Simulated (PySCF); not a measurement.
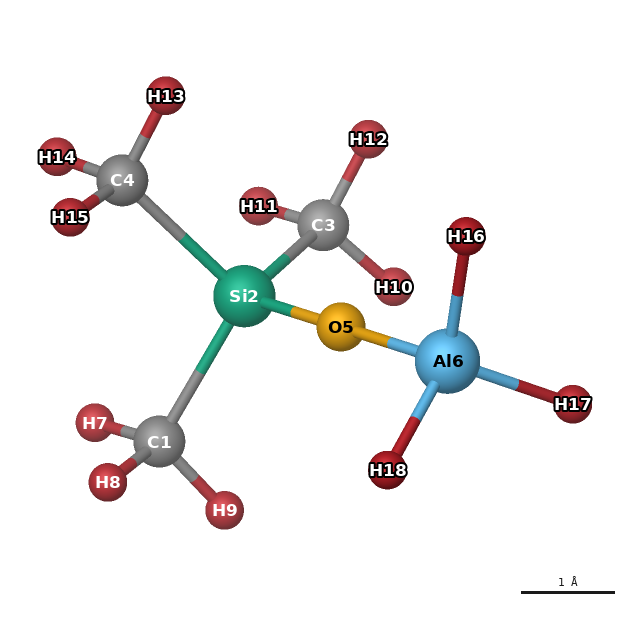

Atoms carry their numbers in the input. The species has charge −1 and is a spin singlet. Geometry: an image of a reaction path computed with GFN2-xTB, not a minimum.

Q: What is the geometry at O5?

A: O5 has 2 neighbours (Si2 at 1.59, Al6 at 1.76 Å); the arrangement is linear.

Q: What is the geometry at Si2?

A: Si2 has 4 neighbours (C1 at 1.92, C3 at 1.92, C4 at 1.92, O5 at 1.59 Å); the arrangement is tetrahedral.

Q: How are the neighbours of atom 3 arranged?

A: C3 has 4 neighbours (Si2 at 1.92, H10 at 1.09, H11 at 1.09, H12 at 1.09 Å); the arrangement is tetrahedral.

Q: What is the geometry at Al6?

A: Al6 has 4 neighbours (O5 at 1.76, H16 at 1.61, H17 at 1.61, H18 at 1.61 Å); the arrangement is tetrahedral.

The PBE0/pcSseg-1 NMR shielding run behind this (18 atoms in its input) took 20 s of wall time on one thread of Arm Neoverse V1, with a peak memory of 0.88 GiB. The host was shared, so the time is rough.
